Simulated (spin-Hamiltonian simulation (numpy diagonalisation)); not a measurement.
# EPR spectrum of a boron centre

A spin Hamiltonian for a spin-1/2 centre with a boron nucleus, solved numerically at 9.5 GHz and averaged over a powder, gives this EPR spectrum. It is a simulation with set parameters, not a fit to a sample.

Parameters: spin S = 1/2; g = 2.0151, 2.0253 and 2.0174 along x, y and z; A⊥(¹¹B) = 97.7 MHz and A∥(¹¹B) = 163 MHz; line width 0.8 mT from peak to peak.

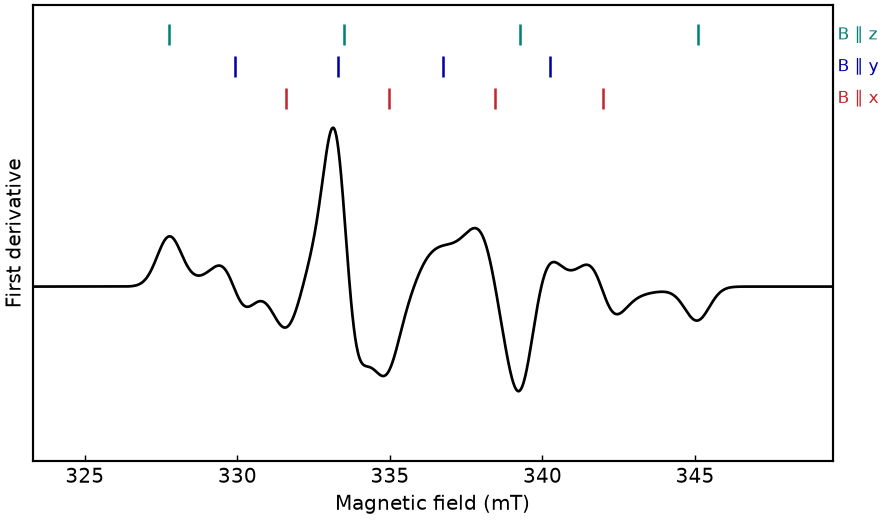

The marks above the curve show where single crystallites absorb with the field along the named axis, the nucleus included. The ¹¹B nucleus (spin 3/2) splits the signal into four. The widest comb belongs to crystallites whose z axis lies along the field: 327.8 to 345.1 mT in steps of 5.77 mT, which is |A| = 163 MHz at g = 2.017. A fifth of natural boron is ¹⁰B, whose spin of 3 adds seven lines of its own.
